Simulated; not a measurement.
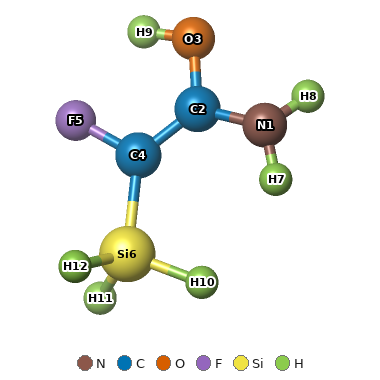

The system is C₂H₆FNOSi, SMILES NC(O)=C(F)[SiH3]; the picture shows the reference structure. Coordinates scanned: (1) dihedral N1–C2–C4–Si6; (2) dihedral N1–C2–O3–H9. Nothing is relaxed (all other coordinates rigid). Grid: 9 × 9 points. Energies: kJ/mol, counted from the relaxed molecule at the same level. Energies and slopes of some neighbouring points disagree (a jump in structure or state, or too coarse a mesh). The dihedral twists a double bond; near 90° a spin-restricted reference is unreliable. The calculation used RKS B3LYP-D4/def2-SVP.

Its coordinates:

```xyz
12

N    -1.4854    0.2316    1.0222
C    -0.2678    0.7684    0.6785
O    -0.0008    1.9064    1.3475
C     0.6001    0.2894   -0.2586
F     1.6999    1.1269   -0.4580
Si    0.5499   -1.2410   -1.2948
H    -1.6627   -0.7159    0.7106
H    -1.7656    0.4132    1.9809
H     0.8572    2.2260    1.0227
H    -0.6163   -2.0544   -0.8282
H     1.7958   -2.0481   -1.1387
H     0.3728   -0.9576   -2.7503
```

Range: dihedral N1–C2–C4–Si6 from −180 to 140°; dihedral N1–C2–O3–H9 from −180 to 140°.

### What will the energy surface look like?

The lowest grid point is at dihedral N1–C2–C4–Si6 = −180°, dihedral N1–C2–O3–H9 = −180°, 8 kJ/mol from the relaxed molecule at the same level. Some other grid points that lie below all their computed neighbours, which need not make them true minima: dihedral N1–C2–C4–Si6 = −20°, dihedral N1–C2–O3–H9 = −180° (2.7 kJ/mol higher); dihedral N1–C2–C4–Si6 = −180°, dihedral N1–C2–O3–H9 = −60° (13 kJ/mol higher); dihedral N1–C2–C4–Si6 = −20°, dihedral N1–C2–O3–H9 = −60° (34 kJ/mol higher). The highest grid point, dihedral N1–C2–C4–Si6 = −100°, dihedral N1–C2–O3–H9 = −60°, lies 307 kJ/mol above the lowest.

```tsv
dihedral N1–C2–O3–H9 ↓, dihedral N1–C2–C4–Si6 →	−180	−140	−100	−60	−20	20	60	100	140
140	18	101	262	131	29	41	174	216	62
100	29	114	299	163	54	64	193	261	86
60	32	104	284	179	63	67	185	281	103
20	32	104	269	164	58	67	183	252	93
−20	24	116	285	137	43	66	197	222	66
−60	21	120	315	137	42	69	209	234	66
−100	24	107	296	149	43	64	196	252	82
−140	16	87	249	134	23	42	166	224	73
−180	8	82	227	118	10	26	154	196	57
```

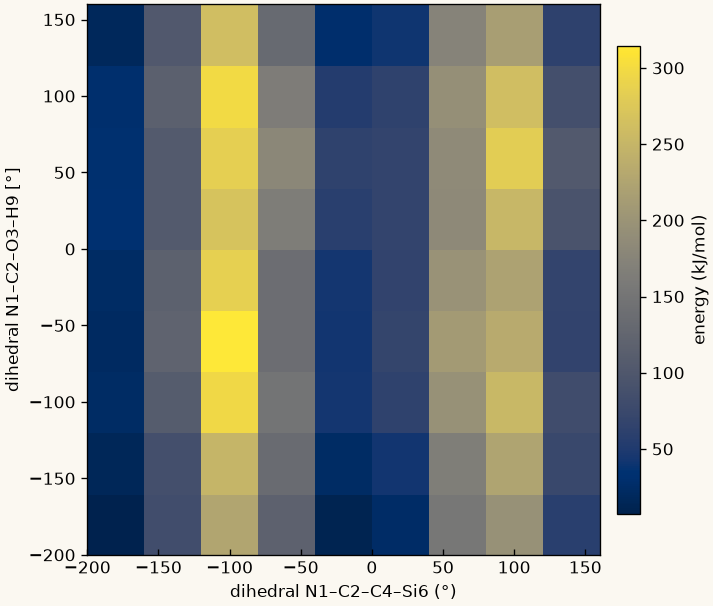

Drawn: one coloured cell a grid point.

Time for the 81 points that were run: 11 min on 1 thread of Arm Neoverse V1, on a shared host.
